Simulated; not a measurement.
MnVC₆N₆, 56 atoms, a = 10.32 Å, b = 10.32 Å, c = 10.32 Å, α = 90.00°, β = 90.00°, γ = 90.00°.

Space group Fm-3m; a structure generated by program, which may or may not match a known phase; spin-polarised.

Theory: DFT PBE, scalar-relativistic, plane waves, PAW.

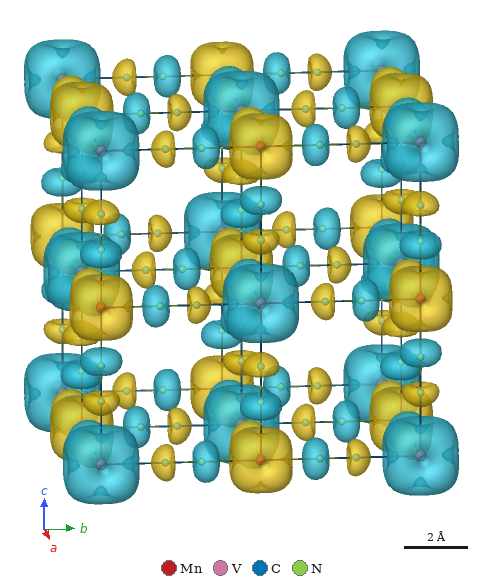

MnVC₆N₆. Isosurfaces of the magnetisation density (up minus down) at +0.03 (yellow) and −0.03 e/Å³ (cyan), seen at an oblique angle. Sticks mark near contacts.

The density is the valence pseudo-density of a PAW calculation; it isn't the true density close to the nuclei.

**Which atoms carry the moments, and with what signs?**

The largest spin moments sit on Mn: +1.7 μB (×4); V: −1.3 μB (×4) in one cell of 56 atoms: ferrimagnetic (opposed moments on unlike sites) in this solution. The cell of the calculation (14 atoms) carries 0.0 μB of net spin moment.

The PBE cell relaxation behind this (14 atoms in its input) needed 3 min (wall time) on one thread of Intel Xeon Platinum 8259CL (Skylake/Cascade Lake), with a peak memory of 0.91 GiB. The host was shared, so the time is rough. The program was a development build.
